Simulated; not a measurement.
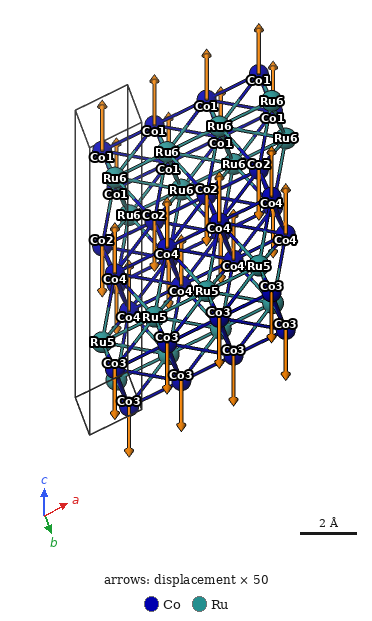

This is a relaxation of a crystal of Co2Ru (a generated structure, set up in P6_3/mmc) (coarse preliminary run). The starting structure is drawn; orange arrows show the displacements (the part carried along by the change of the cell is left out), 50 times their true length.

Style: ball-and-stick. Shown: the cell of the calculation, repeated 4 × 2 × 1 with one cell outlined, from a free direction.

The calculation used DFT PBE, scalar-relativistic, plane waves, PAW.

The input:
```yaml
crystal:
  lattice:
    - [2.52647556, 0.0, 0.0]
    - [-1.26323778, 2.18799202, 0.0]
    - [0.0, 0.0, 12.40823498]
  atoms:
    - { symbol: Co, position: [0.33333333, 0.66666667, 0.91666667], spin: 3.0 }
    - { symbol: Co, position: [0.33333333, 0.66666667, 0.58333333], spin: 3.0 }
    - { symbol: Co, position: [0.66666667, 0.33333333, 0.08333333], spin: 3.0 }
    - { symbol: Co, position: [0.66666667, 0.33333333, 0.41666667], spin: 3.0 }
    - { symbol: Ru, position: [0.33333333, 0.66666667, 0.25] }
    - { symbol: Ru, position: [0.66666667, 0.33333333, 0.75] }
basis:
  ecutwfc: 420
kpoints:
  mp_grid: { grid: [6, 6, 2] }
hamiltonian:
  xc: pbe
scf:
  occupations: { method: gaussian, width: 0.1 }
  lower_state_search: "off"
output:
  forces: true
  stress: true
  eigenvalues: true
  populations: true
magnetization:
  spin_polarized: true
relax:
  adjacent_minimum: "off"
  f_tol: 0.04
  max_steps: 70
  cell: { stress_tol: 0.4 }
```

Command:
```bash
dft run input.yaml --threads 1 --pin off --max-ram 2560MiB --backend cpu --events-out ev --progress --plain --runs-dir out
```

Question: Atoms of which element are displaced furthest, and by how much?

Answer: Cobalt: up to 0.044 Å, against 0.000 Å for ruthenium.

Question: Describe the change and its energy.

Answer: The largest moves relative to the cell, 0.044 Å, are those of Co1, Co2, Co3 and Co4. Co1 goes along +c. Ru stays in place. Cell: a = b 2.526 → 2.603 Å (+3.0 %), c 12.408 → 12.205 Å (−1.6 %). Volume +4.4 %. Among the contacts that change: Ru5–Ru5 2.526 → 2.603 Å, Co1–Co1 2.526 → 2.603 Å, Co1–Co3 2.531 → 2.459 Å, Co1–Ru6 2.531 → 2.565 Å. The space group stays P6_3/mmc (No. 194). The energy falls by 0.301 eV per cell of the calculation in 4 accepted moves (5 points after the start). Largest force component: 0.66 eV/Å at the start, 0.0089 eV/Å at the end. Pressure: 13.90 GPa at the start and 0.07 GPa at the end. The SCF was repeated once at an unchanged geometry on a basis and grid sized afresh for the cell, which shifted the energy by 4.4 meV per cell of the calculation at most. The run took 58 s on 1 thread of Arm Neoverse V1 (shared host), peak memory 0.44 GiB.

Limits of the set-up: the k-point mesh may be coarse for a cell with partly filled bands.
